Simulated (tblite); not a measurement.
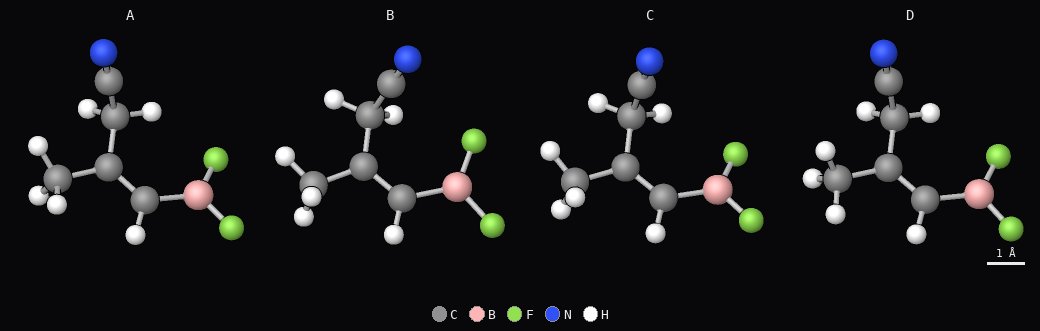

4 geometries from one relaxation of C₅H₆BF₂N, in shuffled order. The picture is a ball-and-stick view, seen face on.

Level of theory: tblite, GFN2-xTB geometry optimisation, gas phase. 

Order the frames from highest to lowest energy.

B, C, A, D. They are steps 0, 55, 74, 134, at +0.716 eV, +0.064 eV, +0.030 eV relative to the last. The N atom moves most after the best rigid fit: 1.22 Å. By element the largest moves are N 1.22 Å, H 1.16 Å, C 0.62 Å, F 0.53 Å, B 0.23 Å. Among the contacts that change: B–F 1.447 → 1.321 Å, B–F 1.427 → 1.325 Å, B–C 1.577 → 1.541 Å, C–C 1.373 → 1.341 Å. Among the angles between lasting bonds that change: F–B–F 119.0° → 113.1°, C–C–C 117.0° → 122.7°, C–C–C 119.7° → 114.1°. Among other motions, groups turn about C–C by about 55°, C–C by about 40°. The energy falls by 0.716 eV in 134 geometry steps.

Run time: the GFN2-xTB geometry optimisation behind this (15 atoms in its input) took 0.58 s of wall time on one thread of Intel Xeon 6975P-C, with a peak memory of 0.18 GiB. The host was shared, so the time is rough.
